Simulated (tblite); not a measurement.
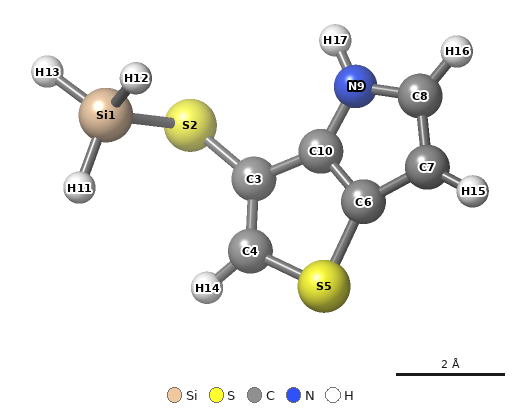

C6H7NS2Si, before the relaxation. The picture is a ball-and-stick view, seen face on.

Method: GFN2-xTB geometry optimisation, gas phase (tblite 0.8.0).

```xyz
17

Si    3.2673    0.3964   -0.0708
S     1.7452    0.6180    1.4367
C     0.4583   -0.4100    0.8880
C     0.4102   -1.7746    0.9084
S    -1.0387   -2.4550    0.2739
C    -1.6496   -0.8575   -0.0298
C    -2.8034   -0.2145   -0.5561
C    -2.5511    1.1402   -0.4512
N    -1.3162    1.3347    0.0995
C    -0.7637    0.1087    0.3577
H     3.6385   -1.0333   -0.1807
H     2.7146    0.8857   -1.3616
H     4.4381    1.2102    0.3215
H     1.1738   -2.4578    1.2861
H    -3.6981   -0.6808   -0.9415
H    -3.1741    1.9833   -0.7225
H    -0.8578    2.2182    0.3123
```

### Predict the outcome.

The atom that moves furthest after the best rigid fit is H12 (0.20 Å). By element the largest moves are H 0.20 Å, S 0.11 Å, Si 0.10 Å, C 0.10 Å, N 0.03 Å. Among the contacts that change: S2–C3 1.736 → 1.772 Å, C6–C10 1.367 → 1.396 Å, Si1–H12 1.487 → 1.458 Å, Si1–H13 1.479 → 1.451 Å. Among the angles between lasting bonds that change: S2–Si1–H13 108.5° → 102.4°, Si1–S2–C3 104.0° → 98.5°, H12–Si1–H13 110.1° → 113.4°. After 60 geometry steps the energy has fallen by 12.1 kJ/mol. The run took 0.52 s on 1 thread of Intel(R) Xeon(R) 6975P-C, on a shared host.

Step by step:

| step | E − E(0), kJ/mol |
| --- | --- |
| 0 | 0.00 |
| 1 | -6.36 |
| 2 | -8.09 |
| 3 | -9.14 |
| 4 | -9.45 |
| 5 | -9.85 |
| 6 | -10.13 |
| 7 | -10.39 |
| 8 | -10.66 |
| 9 | -10.87 |
| 10 | -11.03 |
| 13 | -11.34 |
| 15 | -11.44 |
| 18 | -11.58 |
| 21 | -11.65 |
| 23 | -11.71 |
| 26 | -11.80 |
| 28 | -11.85 |
| 31 | -11.90 |
| 34 | -11.93 |
| 36 | -11.96 |
| 39 | -11.99 |
| 42 | -12.03 |
| 44 | -12.08 |
| 47 | -12.11 |
| 49 | -12.12 |
| 52 | -12.14 |
| 55 | -12.14 |
| 57 | -12.14 |
| 60 | -12.15 |

The structure at the end:

```xyz
17

Si    3.2070    0.3199   -0.0854
S     1.7949    0.6598    1.4976
C     0.4753   -0.3569    0.8937
C     0.4840   -1.7168    0.8805
S    -0.9545   -2.4224    0.2105
C    -1.6176   -0.8465   -0.0593
C    -2.7655   -0.2140   -0.5703
C    -2.5396    1.1326   -0.4376
N    -1.3128    1.3513    0.1205
C    -0.7340    0.1476    0.3635
H     3.5224   -1.1015   -0.1190
H     2.5731    0.7462   -1.3276
H     4.3241    1.1586    0.3077
H     1.2634   -2.3634    1.2308
H    -3.6377   -0.6817   -0.9782
H    -3.1747    1.9532   -0.7073
H    -0.9145    2.2459    0.3498
```

After the run, drawn alike:

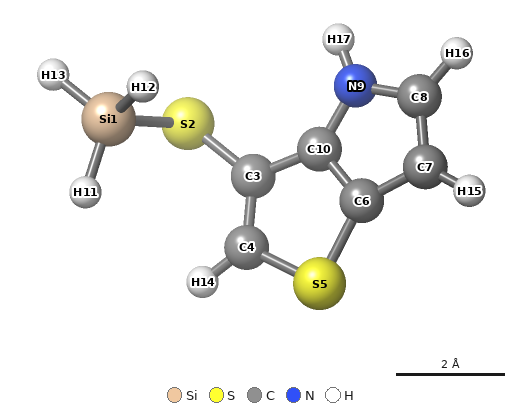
